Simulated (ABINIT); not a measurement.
**AlCl: dielectric calculation (part 1 of 2)**

AlCl (Fm-3m, 2 atoms in the cell), computed with Kohn-Sham DFT of a periodic cell, PBE, PseudoDojo NC SR PBE v0.5 standard, no spin polarisation (ABINIT 10.8.3).

The structure was made by swapping elements on the sites of another compound; it need not be a known phase.

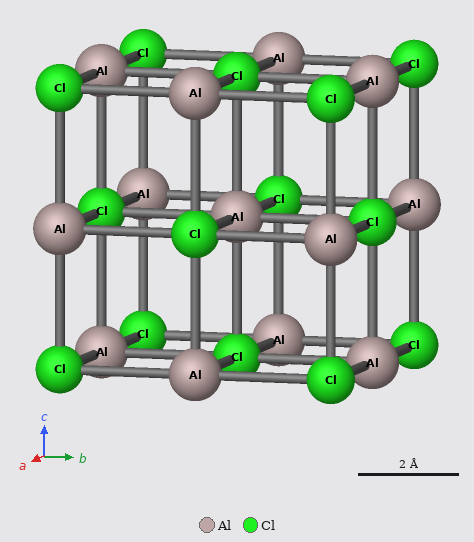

Figure 1. The structure (ball-and-stick view of the cell 4 times as large as that of the calculation, set on its symmetry axes, seen slightly off an axis). An atom can appear more than once, as a periodic image.

## The input
```
# Datasets
ndtset 3

# Pseudopotentials
pp_dirpath "./"
pseudos "Al.upf, Cl.upf"

# Structure
acell 4.0285779118 4.0285779118 4.0285779118 Angstrom
rprim
     0.0000000000     0.7071067812     0.7071067812
     0.7071067812     0.0000000000     0.7071067812
     0.7071067812     0.7071067812     0.0000000000
ntypat 2
znucl 13 17
natom 2
typat 1 2
xred
            1/2            1/2            1/2
            0.0            0.0            0.0

# Plane-wave basis
ecut 789.130201 eV

# k points
ngkpt 4 4 4
nshiftk 4
shiftk
     0.5000000000     0.5000000000     0.5000000000
     0.5000000000     0.0000000000     0.0000000000
     0.0000000000     0.5000000000     0.0000000000
     0.0000000000     0.0000000000     0.5000000000

# Exchange and correlation
ixc 11

# Bands and occupations
nband 5
occopt 1

# SCF cycle
nstep 80
diemac 6.0

# Output
prteig 0
prtebands 0
prtwf 0
prtden 0
prtpot 0

# Dataset 1: ground state
kptopt1 1
tolvrs1 1.0e-15
prtwf1 1

# Dataset 2: derivatives of the wave functions by k
iscf2 -3
rfelfd2 2
rfdir2 1 1 1
getwfk2 1
kptopt2 2
nqpt2 1
qpt2 0.0 0.0 0.0
tolwfr2 1.0e-18
prtwf2 1

# Dataset 3: response at q = 0 to electric field
rfelfd3 3
rfdir3 1 1 1
getwfk3 1
getddk3 2
kptopt3 2
nqpt3 1
qpt3 0.0 0.0 0.0
tolvrs3 1.0e-9
```

## File mrgddb.in
```
merged_DDB
AlCl
2
runo_DS1_DDB
runo_DS3_DDB
```

## File anaddb.abi
```
ddb_filepath "merged_DDB"
output_file "anaddb.abo"
outdata_prefix "ana"
asr 2
chneut 1
dipdip 1
dieflag 2
enunit 0
```

Machine: 1 thread of AMD EPYC (Zen 5), 32 GiB of memory available, shared host.

Launched with:
```bash
abinit run.abi > log 2>&1
mrgddb < mrgddb.in > mrgddb.log 2>&1
anaddb anaddb.abi > anaddb.log 2>&1
```

## Log
```
.Version 10.8.3 of ABINIT
 DATASET    1 : space group Fm -3 m (#225); Bravais cF (face-center cubic)
================================================================================
 Values of the parameters that define the memory need for DATASET  1.
     intxc =       0    ionmov =       0      iscf =       7    lmnmax =       6
     lnmax =       6     mgfft =      40  mpssoang =       3    mqgrid =    3001
     natom =       2  nloc_mem =       1    nspden =       1   nspinor =       1
    nsppol =       1      nsym =      48    n1xccc =    2501    ntypat =       2
    occopt =       1   xclevel =       2
       mpw =        2340          nfft =       64000          nkpt =          10
================================================================================
================================================================================

 DATASET    2 : space group Fm -3 m (#225); Bravais cF (face-center cubic)
================================================================================
 Values of the parameters that define the memory need for DATASET  2 (RF).
     intxc =       0      iscf =      -3    lmnmax =       6     lnmax =       6
     mgfft =      40  mpssoang =       3    mqgrid =    3001     natom =       2
  nloc_mem =       1    nspden =       1   nspinor =       1    nsppol =       1
      nsym =      48    n1xccc =    2501    ntypat =       2    occopt =       1
   xclevel =       2
      nfft =       64000          nkpt =         128
================================================================================
================================================================================

 DATASET    3 : space group Fm -3 m (#225); Bravais cF (face-center cubic)
================================================================================
 Values of the parameters that define the memory need for DATASET  3 (RF).
     intxc =       0      iscf =       7    lmnmax =       6     lnmax =       6
     mgfft =      40  mpssoang =       3    mqgrid =    3001     natom =       2
  nloc_mem =       1    nspden =       1   nspinor =       1    nsppol =       1
      nsym =      48    n1xccc =    2501    ntypat =       2    occopt =       1
   xclevel =       2
      nfft =       64000          nkpt =         128
================================================================================
================================================================================

--------------------------------------------------------------------------------
------------- Echo of variables that govern the present computation ------------
--------------------------------------------------------------------------------
 -outvars: echo values of preprocessed input variables --------
            acell      7.6129089302E+00  7.6129089302E+00  7.6129089302E+00 Bohr
              amu      2.69815390E+01  3.54527000E+01
           diemac      6.00000000E+00
             ecut      2.90000000E+01 Hartree
           getddk1          0
           getddk2          0
           getddk3          2
           getwfk1          0
           getwfk2          1
           getwfk3          1
             iscf1          7
             iscf2         -3
             iscf3          7
              ixc          11
           jdtset        1    2    3
                       outvar_i_n : Printing only first  50 k-points.
           kptopt1          1
           kptopt2          2
           kptopt3          2
         kptrlatt        4   -4    4     -4    4    4     -4   -4    4
          kptrlen      4.30651162E+01
            natom           2
            nband1          5
            nband2          5
            nband3          5
           ndtset           3
            ngfft          40      40      40
             nkpt1         10
             nkpt2        128
             nkpt3        128
             nqpt1          0
             nqpt2          1
             nqpt3          1
            nstep          80
             nsym          48
           ntypat           2
        optdriver1          0
        optdriver2          1
        optdriver3          1
           prtden           0
        prtebands           0
           prteig           0
            prtwf1          1
            prtwf2          1
            prtwf3          0
           rfelfd1          0
           rfelfd2          2
           rfelfd3          3
            rprim      0.0000000000E+00  7.0710678120E-01  7.0710678120E-01
                       7.0710678120E-01  0.0000000000E+00  7.0710678120E-01
                       7.0710678120E-01  7.0710678120E-01  0.0000000000E+00
           shiftk      5.00000000E-01  5.00000000E-01  5.00000000E-01
          spgroup         225
           tolvrs1     1.00000000E-15
           tolvrs2     0.00000000E+00
           tolvrs3     1.00000000E-09
           tolwfr1     0.00000000E+00
           tolwfr2     1.00000000E-18
           tolwfr3     0.00000000E+00
            typat      1  2
                       outvars : Printing only first  50 k-points.
           xangst      2.8486347600E+00  2.8486347600E+00  2.8486347600E+00
                       0.0000000000E+00  0.0000000000E+00  0.0000000000E+00
            xcart      5.3831395292E+00  5.3831395292E+00  5.3831395292E+00
                       0.0000000000E+00  0.0000000000E+00  0.0000000000E+00
             xred      5.0000000000E-01  5.0000000000E-01  5.0000000000E-01
                       0.0000000000E+00  0.0000000000E+00  0.0000000000E+00
            znucl       13.00000   17.00000

================================================================================

 chkinp: Checking input parameters for consistency, jdtset=   1.

 chkinp: Checking input parameters for consistency, jdtset=   2.

 chkinp: Checking input parameters for consistency, jdtset=   3.

================================================================================
== DATASET  1 ==================================================================

--- !DatasetInfo
iteration_state: {dtset: 1, }
dimensions: {natom: 2, nkpt: 10, mband: 5, nsppol: 1, nspinor: 1, nspden: 1, mpw: 2340, }
cutoff_energies: {ecut:  29.0, pawecutdg:  -1.0, }
electrons: {nelect:   1.00000000E+01, charge:   0.00000000E+00, occopt:   1.00000000E+00, tsmear:   1.00000000E-02, }
meta: {optdriver: 0, ionmov: 0, optcell: 0, iscf: 7, paral_kgb: 0, }
...

 Exchange-correlation functional for the present dataset will be:
  GGA: Perdew-Burke-Ernzerhof functional - ixc=11
  J.P.Perdew, K.Burke, M.Ernzerhof, PRL 77, 3865 (1996)

 Real(R)+Recip(G) space primitive vectors, cartesian coordinates (Bohr,Bohr^-1):
 R(1)=  0.0000000  5.3831395  5.3831395  G(1)= -0.0928826  0.0928826  0.0928826
 R(2)=  5.3831395  0.0000000  5.3831395  G(2)=  0.0928826 -0.0928826  0.0928826
 R(3)=  5.3831395  5.3831395  0.0000000  G(3)=  0.0928826  0.0928826 -0.0928826
 Unit cell volume ucvol=  3.1198729E+02 bohr^3
 Angles (23,13,12)=  6.00000000E+01  6.00000000E+01  6.00000000E+01 degrees

 getcut: wavevector=  0.0000  0.0000  0.0000  ngfft=  40  40  40
         ecut(hartree)=     29.000   => boxcut(ratio)=   2.16743

--- Pseudopotential description ------------------------------------------------
- pspini: atom type   1  psp file is ./Al.upf
  13.00000   3.00000  171031                  znucl, zion, pspdat
12 -101130 2 -1 1876                          pspcod,pspxc,lmax,lloc,mmax
     nproj     2     2     2

- pspini: atom type   2  psp file is ./Cl.upf
  17.00000   7.00000  171031                  znucl, zion, pspdat
12 -101130 2 -1 1028                          pspcod,pspxc,lmax,lloc,mmax
     nproj     2     2     2

   1.32091706E+02                                ecore*ucvol(ha*bohr**3)
--------------------------------------------------------------------------------

================================================================================

--- !BeginCycle
iteration_state: {dtset: 1, }
solver: {iscf: 7, nstep: 80, nline: 4, wfoptalg: 0, }
tolerances: {tolvrs: 1.00E-15, }
...

     iter   Etot(hartree)      deltaE(h)  residm     vres2
 ETOT  1  -18.705739567291    -1.871E+01 3.090E-02 3.735E+01
 ETOT  2  -18.725741906463    -2.000E-02 4.091E-04 2.232E+01
 ETOT  3  -18.729544626131    -3.803E-03 1.187E-04 1.445E-01
 ETOT  4  -18.729563929134    -1.930E-05 5.974E-06 4.022E-03
 ETOT  5  -18.729565242659    -1.314E-06 6.845E-07 6.904E-05
 ETOT  6  -18.729565338200    -9.554E-08 9.798E-08 5.647E-06
 ETOT  7  -18.729565349383    -1.118E-08 1.145E-08 9.878E-08
 ETOT  8  -18.729565350813    -1.430E-09 1.764E-09 8.813E-09
 ETOT  9  -18.729565350929    -1.159E-10 8.644E-11 1.175E-09
 ETOT 10  -18.729565350938    -9.283E-12 1.487E-11 7.487E-10
 ETOT 11  -18.729565350939    -8.704E-13 1.159E-12 3.062E-10
 ETOT 12  -18.729565350939    -2.061E-13 2.443E-13 1.259E-10
 ETOT 13  -18.729565350939     2.451E-13 2.612E-14 5.571E-12
 ETOT 14  -18.729565350939    -2.629E-13 6.096E-15 1.305E-12
 ETOT 15  -18.729565350939     1.883E-13 6.523E-16 4.896E-14
 ETOT 16  -18.729565350939    -1.350E-13 1.548E-16 6.004E-16

 At SCF step   16       vres2   =  6.00E-16 < tolvrs=  1.00E-15 =>converged.

 Cartesian components of stress tensor (hartree/bohr^3)
  sigma(1 1)= -1.86771559E-04  sigma(3 2)=  0.00000000E+00
  sigma(2 2)= -1.86771559E-04  sigma(3 1)=  0.00000000E+00
  sigma(3 3)= -1.86771559E-04  sigma(2 1)=  0.00000000E+00

--- !ResultsGS
iteration_state: {dtset: 1, }
comment   : Summary of ground state results
lattice_vectors:
- [  0.0000000,   5.3831395,   5.3831395, ]
- [  5.3831395,   0.0000000,   5.3831395, ]
- [  5.3831395,   5.3831395,   0.0000000, ]
lattice_lengths: [   7.61291,    7.61291,    7.61291, ]
lattice_angles: [ 60.000,  60.000,  60.000, ] # degrees, (23, 13, 12)
lattice_volume:   3.1198729E+02
convergence: {deltae: -1.350E-13, res2:  6.004E-16, residm:  1.548E-16, diffor: null, }
etotal    :  -1.87295654E+01
entropy   :   0.00000000E+00
fermie    :   1.52570532E-01
cartesian_stress_tensor: # hartree/bohr^3
- [ -1.86771559E-04,   0.00000000E+00,   0.00000000E+00, ]
- [  0.00000000E+00,  -1.86771559E-04,   0.00000000E+00, ]
- [  0.00000000E+00,   0.00000000E+00,  -1.86771559E-04, ]
pressure_GPa:   5.4950E+00
xred      :
- [  5.0000E-01,   5.0000E-01,   5.0000E-01, Al]
- [  0.0000E+00,   0.0000E+00,   0.0000E+00, Cl]
cartesian_forces: # hartree/bohr
- [ -0.00000000E+00,  -0.00000000E+00,  -0.00000000E+00, ]
- [ -0.00000000E+00,  -0.00000000E+00,  -0.00000000E+00, ]
force_length_stats: {min:   0.00000000E+00, max:   0.00000000E+00, mean:   0.00000000E+00, }
...

 Integrated electronic density in atomic spheres:
 ------------------------------------------------
 Atom  Sphere_radius  Integrated_density
    1        2.00000          0.83052894
    2        2.00000          5.02166184
================================================================================

 ----iterations are completed or convergence reached----

 Mean square residual over all n,k,spin=   31.534E-19; max=  15.483E-17
 reduced coordinates (array xred) for    2 atoms
       0.500000000000      0.500000000000      0.500000000000
       0.000000000000      0.000000000000      0.000000000000
 rms dE/dt=  0.0000E+00; max dE/dt=  0.0000E+00; dE/dt below (all hartree)
    1       0.000000000000      0.000000000000      0.000000000000
    2       0.000000000000      0.000000000000      0.000000000000

 cartesian coordinates (angstrom) at end:
    1      2.84863476002632     2.84863476002632     2.84863476002632
    2      0.00000000000000     0.00000000000000     0.00000000000000

 cartesian forces (hartree/bohr) at end:
    1     -0.00000000000000    -0.00000000000000    -0.00000000000000
    2     -0.00000000000000    -0.00000000000000    -0.00000000000000
 frms,max,avg= 0.0000000E+00 0.0000000E+00   0.000E+00  0.000E+00  0.000E+00 h/b

 cartesian forces (eV/Angstrom) at end:
    1     -0.00000000000000    -0.00000000000000    -0.00000000000000
    2     -0.00000000000000    -0.00000000000000    -0.00000000000000
 frms,max,avg= 0.0000000E+00 0.0000000E+00   0.000E+00  0.000E+00  0.000E+00 e/A
 length scales=  7.612908930183  7.612908930183  7.612908930183 bohr
              =  4.028577911800  4.028577911800  4.028577911800 angstroms
 Fermi (or HOMO) energy (hartree) =   0.15257   Average Vxc (hartree)=  -0.32448
 Eigenvalues (hartree) for nkpt=  10  k points:
 kpt#   1, nband=  5, wtk=  0.09375, kpt= -0.1250 -0.2500  0.0000 (reduced coord)
  -0.46321   -0.07186   -0.01677   -0.01519    0.09550
 prteigrs : prtvol=0 or 1, do not print more k-points.

--- !EnergyTerms
iteration_state     : {dtset: 1, }
comment             : Components of total free energy in Hartree
kinetic             :  6.31210430123120E+00
hartree             :  3.11700925190272E+00
xc                  : -5.49300999135804E+00
Ewald energy        : -1.44753252155183E+01
psp_core            :  4.23388096610264E-01
local_psp           : -1.12811401877932E+01
non_local_psp       :  2.66740839398641E+00
total_energy        : -1.87295653509389E+01
total_energy_eV     : -5.09657436983741E+02
band_energy         : -9.93344722404532E-01
...

 Cartesian components of stress tensor (hartree/bohr^3)
  sigma(1 1)= -1.86771559E-04  sigma(3 2)=  0.00000000E+00
  sigma(2 2)= -1.86771559E-04  sigma(3 1)=  0.00000000E+00
  sigma(3 3)= -1.86771559E-04  sigma(2 1)=  0.00000000E+00

-Cartesian components of stress tensor (GPa)         [Pressure=  5.4950E+00 GPa]
- sigma(1 1)= -5.49500897E+00  sigma(3 2)=  0.00000000E+00
- sigma(2 2)= -5.49500897E+00  sigma(3 1)=  0.00000000E+00
- sigma(3 3)= -5.49500897E+00  sigma(2 1)=  0.00000000E+00

================================================================================
== DATASET  2 ==================================================================

--- !DatasetInfo
iteration_state: {dtset: 2, }
dimensions: {natom: 2, nkpt: 128, mband: 5, nsppol: 1, nspinor: 1, nspden: 1, mpw: 2340, }
cutoff_energies: {ecut:  29.0, pawecutdg:  -1.0, }
electrons: {nelect:   1.00000000E+01, charge:   0.00000000E+00, occopt:   1.00000000E+00, tsmear:   1.00000000E-02, }
meta: {optdriver: 1, rfelfd: 2, }
...

 mkfilename : getwfk/=0, take file _WFK from output of DATASET   1.

 Exchange-correlation functional for the present dataset will be:
  GGA: Perdew-Burke-Ernzerhof functional - ixc=11
  J.P.Perdew, K.Burke, M.Ernzerhof, PRL 77, 3865 (1996)
```

The ABINIT run behind this (2 atoms in its input) took 2.5 min of wall time on one thread of AMD EPYC 9R45 (Zen 5). The machine was shared, so the time is rough.
